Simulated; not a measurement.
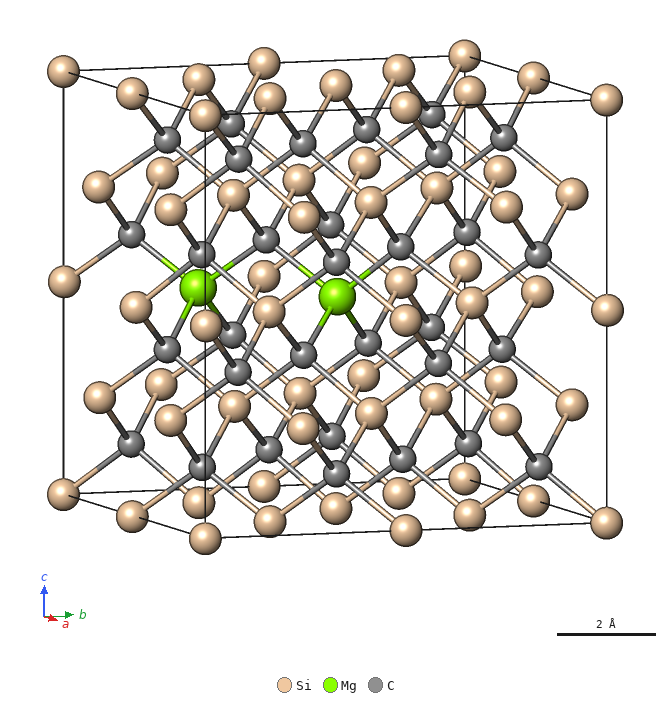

Fig. 1: The input geometry (ball-and-stick view of the cell of the calculation, seen slightly off an axis). An atom can appear more than once, as a periodic image.

## Geometry relaxation, with input and output: Mg₂Si₃₀C₃₂ (part 1 of 2)

- system: Mg₂Si₃₀C₃₂ (defect cell, 64 atoms in the cell)
- method: DFT, PBEsol, PAW, plane waves

**The input**
```yaml
crystal:
  lattice:
    - [8.713706, 0.000000, 0.000000]
    - [0.000000, 8.713706, 0.000000]
    - [0.000000, 0.000000, 8.713706]
  atoms:
    - { symbol: Si, position: [0.000612, 0.999705, 0.998885] }
    - { symbol: Si, position: [0.002692, 0.001236, 0.502166] }
    - { symbol: Si, position: [0.996231, 0.501254, 0.999291] }
    - { symbol: Si, position: [0.000805, 0.499666, 0.496481] }
    - { symbol: Si, position: [0.497758, 0.995441, 0.998842] }
    - { symbol: Si, position: [0.505819, 0.002043, 0.494285] }
    - { symbol: Si, position: [0.499475, 0.502261, 0.999444] }
    - { symbol: Si, position: [0.252080, 0.248184, 0.996871] }
    - { symbol: Si, position: [0.251993, 0.746784, 0.000559] }
    - { symbol: Si, position: [0.249452, 0.753072, 0.498641] }
    - { symbol: Si, position: [0.749212, 0.249839, 0.003858] }
    - { symbol: Si, position: [0.751048, 0.246993, 0.500179] }
    - { symbol: Si, position: [0.750599, 0.747038, 0.001016] }
    - { symbol: Si, position: [0.750879, 0.752713, 0.502770] }
    - { symbol: Si, position: [0.250975, 0.001623, 0.254164] }
    - { symbol: Si, position: [0.250171, 0.999068, 0.752057] }
    - { symbol: Si, position: [0.251768, 0.500566, 0.246150] }
    - { symbol: Si, position: [0.251153, 0.498120, 0.749895] }
    - { symbol: Si, position: [0.749904, 0.002081, 0.252369] }
    - { symbol: Si, position: [0.748002, 0.002896, 0.750175] }
    - { symbol: Si, position: [0.749904, 0.502167, 0.250571] }
    - { symbol: Si, position: [0.751756, 0.500669, 0.749585] }
    - { symbol: Si, position: [0.998622, 0.244123, 0.249978] }
    - { symbol: Si, position: [0.995008, 0.248167, 0.749030] }
    - { symbol: Si, position: [0.000216, 0.748142, 0.252476] }
    - { symbol: Si, position: [0.999597, 0.750499, 0.755067] }
    - { symbol: Si, position: [0.499423, 0.249738, 0.250269] }
    - { symbol: Si, position: [0.499055, 0.247159, 0.749301] }
    - { symbol: Si, position: [0.500683, 0.750990, 0.248809] }
    - { symbol: Si, position: [0.500832, 0.753384, 0.748115] }
    - { symbol: Mg, position: [0.502099, 0.504983, 0.500470] }
    - { symbol: Mg, position: [0.246211, 0.248629, 0.504253] }
    - { symbol: C, position: [0.123636, 0.124920, 0.126685] }
    - { symbol: C, position: [0.124236, 0.125844, 0.621709] }
    - { symbol: C, position: [0.119269, 0.627020, 0.125823] }
    - { symbol: C, position: [0.125682, 0.621255, 0.626419] }
    - { symbol: C, position: [0.622402, 0.125692, 0.123479] }
    - { symbol: C, position: [0.626022, 0.123414, 0.626867] }
    - { symbol: C, position: [0.626843, 0.623942, 0.124908] }
    - { symbol: C, position: [0.624166, 0.619805, 0.626823] }
    - { symbol: C, position: [0.371133, 0.381017, 0.129843] }
    - { symbol: C, position: [0.375125, 0.372634, 0.626286] }
    - { symbol: C, position: [0.373447, 0.876974, 0.126127] }
    - { symbol: C, position: [0.373086, 0.873641, 0.625550] }
    - { symbol: C, position: [0.870003, 0.372757, 0.124916] }
    - { symbol: C, position: [0.879191, 0.369493, 0.626335] }
    - { symbol: C, position: [0.878536, 0.874270, 0.123979] }
    - { symbol: C, position: [0.875470, 0.873700, 0.624535] }
    - { symbol: C, position: [0.379931, 0.124399, 0.376602] }
    - { symbol: C, position: [0.374730, 0.126568, 0.871463] }
    - { symbol: C, position: [0.373878, 0.627107, 0.372932] }
    - { symbol: C, position: [0.374107, 0.623184, 0.877764] }
    - { symbol: C, position: [0.876746, 0.125011, 0.375050] }
    - { symbol: C, position: [0.876086, 0.126895, 0.878707] }
    - { symbol: C, position: [0.877274, 0.624078, 0.377546] }
    - { symbol: C, position: [0.874428, 0.625921, 0.871014] }
    - { symbol: C, position: [0.126103, 0.377059, 0.375170] }
    - { symbol: C, position: [0.127568, 0.373106, 0.874672] }
    - { symbol: C, position: [0.128608, 0.871579, 0.375234] }
    - { symbol: C, position: [0.124552, 0.874026, 0.877743] }
    - { symbol: C, position: [0.623960, 0.377649, 0.379568] }
    - { symbol: C, position: [0.623072, 0.376453, 0.879436] }
    - { symbol: C, position: [0.625517, 0.872084, 0.375666] }
    - { symbol: C, position: [0.626768, 0.875789, 0.875388] }
  symmetry: { detect: false }
kpoints:
  mp_grid: { grid: [1, 1, 1], shift: [0.25, 0.25, 0.25] }
hamiltonian:
  xc: pbesol
scf:
  occupations: { method: fermi_dirac, width: 0.01 }
relax:
  f_tol: 0.03
  max_steps: 80
  escape_saddle: false
  adjacent_minimum: "off"
output:
  forces: true
  eigenvalues: true
  populations: true
```

Machine: 1 × NVIDIA H100 80GB HBM3, 4 threads of AMD EPYC, 45 GiB of memory available, shared host.

Launch command:
```bash
dft run in.yaml --threads 4 --pin off --max-ram 42750MiB --runs-dir r --events-out ev --progress --plain --backend cuda --devices 0, --max-vram 37GiB
```

**What the program printed**
```
Pseudopotentials: kind: paw
Functional definition: PBEsol
  exchange = pbesol_x
  correlation = pbesol_c
Crystal: 64 atoms, lattice volume = 661.620 Å³
Basis set: ecut = 420 eV, 13037 PW (Γ), exchange–correlation on 120×120×120 points (8 copies of the dense FFT grid, shifted against one another)
Bands: 198, of which v1, the nominal top of the filled ones, is band 134 counted from 1 (133 counted from 0)
Symmetry: 1 space group operations
k-points: 1
Non-local potential: Si, projectors of the file, l = 0: 2, l = 1: 2, l = 2: 2
Non-local potential: Mg, projectors of the file, l = 0: 3, l = 1: 2, l = 2: 1
Non-local potential: C, projectors of the file, l = 0: 2, l = 1: 2, l = 2: 1
PAW form: soft (Blöchl's): semilocal exchange-correlation on the pseudo side does not see the compensation charge
PAW frozen core: Si, regenerated for the run's functional, and the local potential with it (the file was generated under x = pbe(κ = 0.804, μ = 0.2195149727645171), c = pbe(β = 0.06672455060314922))
PAW frozen core: Mg, regenerated for the run's functional, and the local potential with it (the file was generated under x = pbe(κ = 0.804, μ = 0.2195149727645171), c = pbe(β = 0.06672455060314922))
PAW frozen core: C, regenerated for the run's functional, and the local potential with it (the file was generated under x = pbe(κ = 0.804, μ = 0.2195149727645171), c = pbe(β = 0.06672455060314922))
PAW one-centre angular grid: Si, 110 points (default); XC on 64 Gauss nodes
PAW one-centre angular grid: Mg, 110 points (default); XC on 64 Gauss nodes
PAW one-centre angular grid: C, 110 points (default); XC on 64 Gauss nodes
Initial density: superposition of atomic densities (neutral atoms: chi_scale 0, normalization atom), corrected by the library's trained network
Initial wavefunctions: pseudopotential atomic-orbital guess
Functional: x = pbesol(κ = 0.804, μ = 0.12345679012345678), c = pbesol(β = 0.046)
SCF iter   1: F=—  HF=-30366.813756 eV  |F-HF|=—  |Δ(HF+E_count)|=         —  Δρ=2.26e-2  dr2=1.06e1  ethr=1.77e-3  ⟨swp⟩=6.0  Hψ=889  notcnv=0  defer=29
preconditioner: auto → Resta (q_TF=auto, 2.347 Å⁻¹)  ε∞=4.9  [insulator: Δε(μ)=0.047 eV  Ē_g=11.623 eV  σ=0.010 eV  W_gap=0.83  n_scr=146 (ndim 8)  ℏωp=22.9 eV  f_vac=0.000  D(μ)=31.30/eV (n_scr^D=256)  ε∞_Penn≈4.9]
SCF iter   2: F=—  HF=-30365.944588 eV  |F-HF|=—  |Δ(HF+E_count)|=   8.69e-1  Δρ=1.29e-2  dr2=1.97e0  ethr=1.77e-3  ⟨swp⟩=2.0  Hψ=232  notcnv=0  defer=45
SCF iter   3: F=—  HF=-30365.756721 eV  |F-HF|=—  |Δ(HF+E_count)|=   1.88e-1  Δρ=7.43e-3  dr2=7.93e-1  ethr=7.35e-4  ⟨swp⟩=2.0  Hψ=143  notcnv=0  defer=59
SCF iter   4: F=—  HF=-30365.718028 eV  |F-HF|=—  |Δ(HF+E_count)|=   3.87e-2  Δρ=5.43e-3  dr2=4.10e-1  ethr=2.96e-4  ⟨swp⟩=2.0  Hψ=140  notcnv=0  defer=59
SCF iter   5: F=—  HF=-30365.702858 eV  |F-HF|=—  |Δ(HF+E_count)|=   1.52e-2  Δρ=2.19e-3  dr2=6.93e-2  ethr=1.53e-4  ⟨swp⟩=1.0  Hψ=139  notcnv=0  defer=59
SCF iter   6: F=—  HF=-30365.698620 eV  |F-HF|=—  |Δ(HF+E_count)|=   4.24e-3  Δρ=1.44e-3  dr2=9.97e-3  ethr=2.59e-5  ⟨swp⟩=1.0  Hψ=139  notcnv=0  defer=59
SCF iter   7: F=—  HF=-30365.699985 eV  |F-HF|=—  |Δ(HF+E_count)|=   1.36e-3  Δρ=1.38e-3  dr2=3.33e-2  ethr=3.72e-6  ⟨swp⟩=2.0  Hψ=295  notcnv=0  defer=59
SCF iter   8: F=—  HF=-30365.699269 eV  |F-HF|=—  |Δ(HF+E_count)|=   7.16e-4  Δρ=5.73e-4  dr2=5.48e-3  ethr=3.72e-6  ⟨swp⟩=1.0  Hψ=139  notcnv=0  defer=59
SCF iter   9: F=—  HF=-30365.699021 eV  |F-HF|=—  |Δ(HF+E_count)|=   2.48e-4  Δρ=5.34e-4  dr2=4.63e-3  ethr=2.04e-6  ⟨swp⟩=1.0  Hψ=139  notcnv=0  defer=59
SCF iter  10: F=—  HF=-30365.698907 eV  |F-HF|=—  |Δ(HF+E_count)|=   1.14e-4  Δρ=9.03e-5  dr2=1.22e-4  ethr=1.73e-6  ⟨swp⟩=1.0  Hψ=139  notcnv=0  defer=59
SCF iter  11: F=-30365.698896 eV  HF=-30365.698902 eV  |F-HF|=6.26e-6  |Δ(HF+E_count)|=   4.30e-6  Δρ=2.64e-5  dr2=8.13e-6  ethr=8.40e-9  ⟨swp⟩=13.0  Hψ=1167  notcnv=0
SCF 1 converged in 11 iterations: F = -30365.698896 eV  dr2 = 8.13e-6
  greatest PAW one-centre occupation: 1.001 electrons in one spin orbital (limit 2), on the Mg atom at site 31 (counted from 0), in its partial waves of l = 1
relax step   1: F+E_penalty+E_count = -30365.69889598 eV  Δ(F+E_penalty+E_count) = +0.000e0 eV  max|allowed force component| = 4.454e0 eV/Å  Δτ_max = 0.0000 Å  (11 SCF iters, dr2 threshold 2.25e-5 eV, accepted)
Initial density: handed on by an earlier stage of this run
Initial wavefunctions: those handed on with the density
iter 1 solved again at ethr=5.55e-4 eV; its pass at ethr=3.10e-3 eV (dr2=1.49e0 eV) is discarded
SCF iter   1: F=—  HF=-30369.441957 eV  |F-HF|=—  |Δ(HF+E_count)|=         —  Δρ=1.18e-2  dr2=1.47e0  ethr=5.55e-4  ⟨swp⟩=1.0  Hψ=638  notcnv=0  defer=48
preconditioner: auto → Resta (q_TF=auto, 2.347 Å⁻¹)  ε∞=4.8  [insulator: Δε(μ)=0.073 eV  Ē_g=11.734 eV  σ=0.010 eV  W_gap=0.95  n_scr=146 (ndim 8)  ℏωp=22.9 eV  f_vac=0.000  D(μ)=9.97/eV (n_scr^D=56)  ε∞_Penn≈4.8]
SCF iter   2: F=—  HF=-30369.120934 eV  |F-HF|=—  |Δ(HF+E_count)|=   3.21e-1  Δρ=5.10e-3  dr2=2.34e-1  ethr=5.49e-4  ⟨swp⟩=2.0  Hψ=167  notcnv=0  defer=48
SCF iter   3: F=—  HF=-30369.064376 eV  |F-HF|=—  |Δ(HF+E_count)|=   5.66e-2  Δρ=4.17e-3  dr2=2.36e-1  ethr=8.75e-5  ⟨swp⟩=2.0  Hψ=247  notcnv=0  defer=56
SCF iter   4: F=—  HF=-30369.056657 eV  |F-HF|=—  |Δ(HF+E_count)|=   7.72e-3  Δρ=9.39e-4  dr2=9.60e-3  ethr=8.75e-5  ⟨swp⟩=1.0  Hψ=142  notcnv=0  defer=56
SCF iter   5: F=—  HF=-30369.058000 eV  |F-HF|=—  |Δ(HF+E_count)|=   1.34e-3  Δρ=6.14e-4  dr2=4.12e-3  ethr=3.58e-6  ⟨swp⟩=2.0  Hψ=204  notcnv=0  defer=56
SCF iter   6: F=—  HF=-30369.057740 eV  |F-HF|=—  |Δ(HF+E_count)|=   2.60e-4  Δρ=3.13e-4  dr2=1.59e-3  ethr=1.54e-6  ⟨swp⟩=2.0  Hψ=143  notcnv=0  defer=56
relax step   2: F+E_penalty+E_count = -30369.05764819 eV  Δ(F+E_penalty+E_count) = -3.359e0 eV  max|allowed force component| = 2.498e0 eV/Å  Δτ_max = 0.1241 Å  (9 SCF iters, dr2 threshold 1.00e-4 eV, accepted)
preconditioner: auto → Resta (q_TF=auto, 2.347 Å⁻¹)  ε∞=4.8  [insulator: Δε(μ)=0.131 eV  Ē_g=11.770 eV  σ=0.010 eV  W_gap=1.00  n_scr=146 (ndim 8)  ℏωp=22.9 eV  f_vac=0.000  D(μ)=0.57/eV (n_scr^D=0)  ε∞_Penn≈4.8]
relax step   3: F+E_penalty+E_count = -30370.49212119 eV  Δ(F+E_penalty+E_count) = -1.434e0 eV  max|allowed force component| = 3.142e-1 eV/Å  Δτ_max = 0.1793 Å  (7 SCF iters, dr2 threshold 1.00e-4 eV, accepted)
preconditioner: auto → Resta (q_TF=auto, 2.347 Å⁻¹)  ε∞=4.8  [insulator: Δε(μ)=0.114 eV  Ē_g=11.755 eV  σ=0.010 eV  W_gap=0.99  n_scr=146 (ndim 8)  ℏωp=22.9 eV  f_vac=0.000  D(μ)=1.30/eV (n_scr^D=0)  ε∞_Penn≈4.8]
  greatest PAW one-centre occupation: 1.000 electrons in one spin orbital (limit 2), on the Mg atom at site 31 (counted from 0), in its partial waves of l = 1
relax step   4: F+E_penalty+E_count = -30370.52559307 eV  Δ(F+E_penalty+E_count) = -3.347e-2 eV  max|allowed force component| = 9.066e-2 eV/Å  Δτ_max = 0.0199 Å  (7 SCF iters, dr2 threshold 6.17e-6 eV, accepted)
SCF iter   1: F=—  HF=-30370.530751 eV  |F-HF|=—  |Δ(HF+E_count)|=         —  Δρ=1.31e-3  dr2=2.01e-2  ethr=3.54e-5  ⟨swp⟩=3.0  Hψ=281  notcnv=0  defer=59
preconditioner: auto → Resta (q_TF=auto, 2.347 Å⁻¹)  ε∞=4.8  [insulator: Δε(μ)=0.115 eV  Ē_g=11.753 eV  σ=0.010 eV  W_gap=0.99  n_scr=146 (ndim 8)  ℏωp=22.9 eV  f_vac=0.000  D(μ)=1.26/eV (n_scr^D=0)  ε∞_Penn≈4.8]
SCF iter   2: F=—  HF=-30370.529379 eV  |F-HF|=—  |Δ(HF+E_count)|=   1.37e-3  Δρ=4.71e-4  dr2=2.00e-3  ethr=7.50e-6  ⟨swp⟩=2.0  Hψ=229  notcnv=0  defer=59
SCF iter   3: F=—  HF=-30370.528404 eV  |F-HF|=—  |Δ(HF+E_count)|=   9.75e-4  Δρ=2.67e-4  dr2=8.81e-4  ethr=7.48e-7  ⟨swp⟩=1.0  Hψ=139  notcnv=0  defer=59
SCF iter   4: F=—  HF=-30370.527555 eV  |F-HF|=—  |Δ(HF+E_count)|=   8.49e-4  Δρ=9.66e-5  dr2=6.64e-5  ethr=3.29e-7  ⟨swp⟩=1.0  Hψ=139  notcnv=0  defer=59
SCF iter   5: F=—  HF=-30370.528540 eV  |F-HF|=—  |Δ(HF+E_count)|=   9.85e-4  Δρ=3.58e-5  dr2=2.18e-5  ethr=2.48e-8  ⟨swp⟩=2.0  Hψ=233  notcnv=0  defer=59
SCF iter   6: F=—  HF=-30370.528539 eV  |F-HF|=—  |Δ(HF+E_count)|=   1.19e-6  Δρ=1.40e-5  dr2=3.41e-6  ethr=8.13e-9  ⟨swp⟩=1.0  Hψ=139  notcnv=0  defer=59
SCF iter   7: F=—  HF=-30370.528539 eV  |F-HF|=—  |Δ(HF+E_count)|=   1.64e-7  Δρ=5.24e-6  dr2=4.57e-7  ethr=1.27e-9  ⟨swp⟩=1.0  Hψ=139  notcnv=0  defer=59
SCF iter   8: F=-30370.528539 eV  HF=-30370.528539 eV  |F-HF|=1.16e-8  |Δ(HF+E_count)|=   2.48e-8  Δρ=1.01e-6  dr2=1.40e-8  ethr=3.73e-11  ⟨swp⟩=10.0  Hψ=962  notcnv=0
SCF 5 converged in 8 iterations: F = -30370.528539 eV  dr2 = 1.40e-8
relax step   5: F+E_penalty+E_count = -30370.52853893 eV  Δ(F+E_penalty+E_count) = -2.946e-3 eV  max|allowed force component| = 3.448e-2 eV/Å  Δτ_max = 0.0140 Å  (8 SCF iters, accepted)
SCF iter   1: F=—  HF=-30370.530071 eV  |F-HF|=—  |Δ(HF+E_count)|=         —  Δρ=8.67e-4  dr2=9.71e-3  ethr=2.04e-5  ⟨swp⟩=3.0  Hψ=248  notcnv=0  defer=59
preconditioner: auto → Resta (q_TF=auto, 2.347 Å⁻¹)  ε∞=4.8  [insulator: Δε(μ)=0.115 eV  Ē_g=11.753 eV  σ=0.010 eV  W_gap=0.99  n_scr=146 (ndim 8)  ℏωp=22.9 eV  f_vac=0.000  D(μ)=1.25/eV (n_scr^D=0)  ε∞_Penn≈4.8]
SCF iter   2: F=—  HF=-30370.529671 eV  |F-HF|=—  |Δ(HF+E_count)|=   4.00e-4  Δρ=3.39e-4  dr2=8.43e-4  ethr=3.62e-6  ⟨swp⟩=1.0  Hψ=228  notcnv=0  defer=59
SCF iter   3: F=—  HF=-30370.528806 eV  |F-HF|=—  |Δ(HF+E_count)|=   8.65e-4  Δρ=1.65e-4  dr2=3.31e-4  ethr=3.15e-7  ⟨swp⟩=1.0  Hψ=139  notcnv=0  defer=59
SCF iter   4: F=—  HF=-30370.529560 eV  |F-HF|=—  |Δ(HF+E_count)|=   7.54e-4  Δρ=9.62e-5  dr2=1.31e-4  ethr=1.24e-7  ⟨swp⟩=1.0  Hψ=139  notcnv=0  defer=59
SCF iter   5: F=—  HF=-30370.529563 eV  |F-HF|=—  |Δ(HF+E_count)|=   2.75e-6  Δρ=4.33e-5  dr2=3.29e-5  ethr=4.89e-8  ⟨swp⟩=1.0  Hψ=139  notcnv=0  defer=59
SCF iter   6: F=—  HF=-30370.528973 eV  |F-HF|=—  |Δ(HF+E_count)|=   5.90e-4  Δρ=1.02e-5  dr2=1.69e-6  ethr=1.23e-8  ⟨swp⟩=1.0  Hψ=139  notcnv=0  defer=59
SCF iter   7: F=-30370.528973 eV  HF=-30370.528973 eV  |F-HF|=6.22e-8  |Δ(HF+E_count)|=   6.70e-8  Δρ=2.23e-6  dr2=7.17e-8  ethr=3.73e-11  ⟨swp⟩=9.0  Hψ=959  notcnv=0
SCF 6 converged in 7 iterations: F = -30370.528973 eV  dr2 = 7.17e-8
relax step   6: F+E_penalty+E_count = -30370.52897283 eV  Δ(F+E_penalty+E_count) = -4.339e-4 eV  max|allowed force component| = 8.203e-3 eV/Å  Δτ_max = 0.0071 Å  (7 SCF iters, accepted)
```

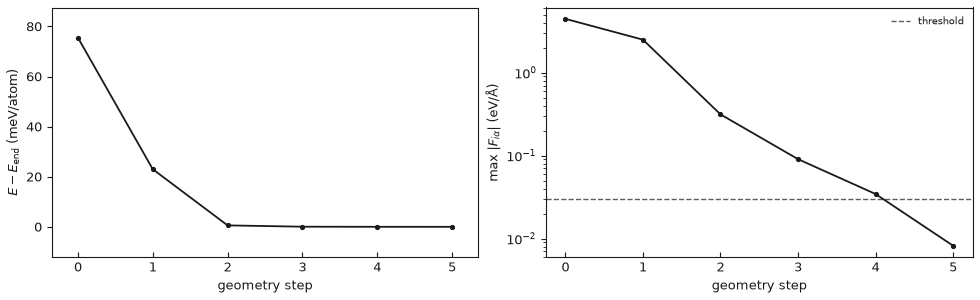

Fig. 2: Progress of the relaxation, step by step (the first geometry is step 0 here and step 1 in the log).

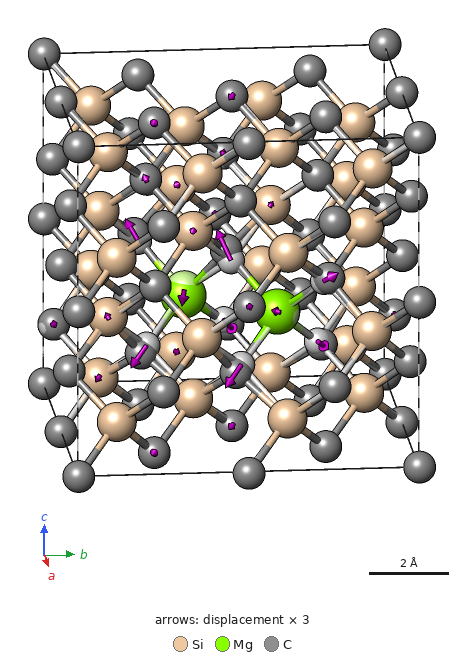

Fig. 3: Start (faint) and end (solid) with the displacements as pink arrows, magnified 3 times (ball-and-stick view of the cell of the calculation (origin shifted), seen at an oblique angle). Over 5 geometry steps the energy falls by 75.5 meV per atom. The largest force component goes from 4.5 to 0.0082 eV/Å. The largest move is that of C42, 0.30 Å. Largest moves by element: C 0.30 Å, Mg 0.15 Å, Si 0.08 Å. The lattice vectors keep their values. Among the contacts that change: Mg32–C34 1.823 → 2.116 Å, Mg31–C61 1.862 → 2.115 Å, Mg31–C40 1.829 → 2.070 Å, Mg31–C51 1.902 → 2.115 Å. Among the angles that change: C34–Mg32–C42 111.5° → 94.2°, Mg31–C42–Mg32 111.2° → 95.4°, Si2–C34–Mg32 111.4° → 99.6°. (Atoms are counted from 1 in the order of the input.)

Timing: the PBEsol relaxation behind this (64 atoms in its input) took 3.9 s of wall time on one NVIDIA H100 GPU, with 4 threads of AMD EPYC 7R13. The machine was shared, and the program was a development build.
